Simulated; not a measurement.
Input

```
crystal:
  lattice:
    - [-1.9024916335, 1.9024916335, 1.672480395]
    - [1.9024916335, -1.9024916335, 1.672480395]
    - [1.9024916335, 1.9024916335, -1.672480395]
  atoms:
    - { symbol: Pa, position: [0.0, 0.0, 0.0] }
basis:
  ecutwfc: 420
kpoints:
  mp_grid: { grid: [20, 20, 20] }
hamiltonian:
  xc: pbe
scf:
  occupations: { method: gaussian, width: 0.15 }
output:
  forces: true
  stress: true
  eigenvalues: true
  write_density: true
  write_potential: true
  elf: true
  volumetric_format: npy
```

Run with:

```sh
dft run input.yaml --threads 2 --pin off --max-ram 5120MiB --backend cpu --events-out ev --progress --plain --runs-dir out
```

Below, planes, directions and counts refer to the conventional cell (a = 3.80 Å, b = 3.80 Å, c = 3.34 Å, α = 90.00°, β = 90.00°, γ = 90.00°).

Space group I4/mmm; a generated structure, not necessarily the stable one; built by placing these elements on a known structure type; computed pressure about 3 GPa in this cell; computed without spin polarisation.

Computed with an electronic-structure code, DFT PBE, scalar-relativistic, plane waves, PAW.

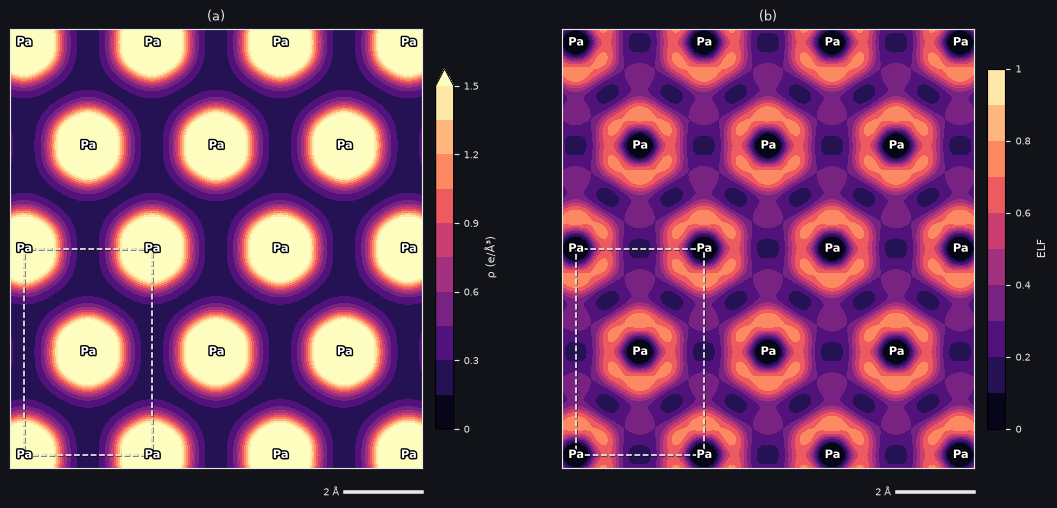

Pa. (a) valence pseudo-density; (b) ELF on the (110) plane of the conventional cell.

Core electrons are frozen (PAW), and the valence fields are smoothed inside the atomic spheres.

Q: Describe what can be read from this map.

A:
- The plane passes through Pa nuclei.
- Pa–Pa (3.17 Å): ρ is about 0.26 e/Å³ halfway; the ELF is about 0.15 at the midpoint: no localised pair shows between them.
- Pa–Pa (3.34 Å): the density is about 0.23 e/Å³ at the midpoint; the ELF is about 0.15 at the midpoint (no localised pair shows between them).
- Between the atoms the lowest density in this plane is 0.23 e/Å³.
- The features right at Pa lie inside the PAW spheres, where the map follows smoothed inner orbitals and isn't to be read closely.

Q: Metal or insulator at this level of theory?

A: It is metallic or semimetallic at this level of theory: no gap opens.

Cost: the PBE single point behind this took 6.5 s (wall time) on 2 threads of Arm Neoverse V2, with a peak memory of 0.5 GiB. The host was shared with other jobs. The program was a development build.
